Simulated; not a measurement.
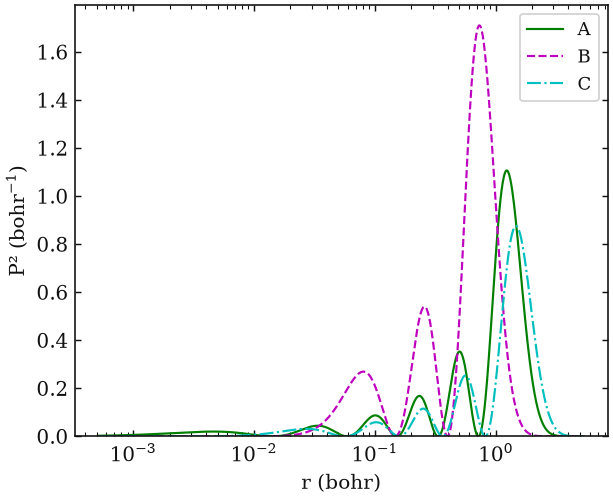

Cm³⁺ (Z = 96, 93 electrons); electrons: [Rn] 5f7 (high spin). Theory: scalar-relativistic Kohn-Sham, r2SCAN, spin-polarised, spherical densities, finite nucleus (computed with the in-house radial solver).

The plot shows the radial probability densities P² of 6s up, 6p up and 5d up.

> Which curve belongs to which orbital?

A is 6s up; B is 5d up; C is 6p up. 5d up: outer maximum at 0.733 bohr, ⟨r⟩ = 0.807 bohr, 2 nodes, eigenvalue −149.4 eV; 6s up: outer maximum at 1.23 bohr, ⟨r⟩ = 1.34 bohr, 5 nodes, eigenvalue −82.9 eV; 6p up: outer maximum at 1.47 bohr, ⟨r⟩ = 1.63 bohr, 4 nodes, eigenvalue −51.6 eV.

Run time: the run behind this took 0.33 s of wall time on one thread (processor not recorded).
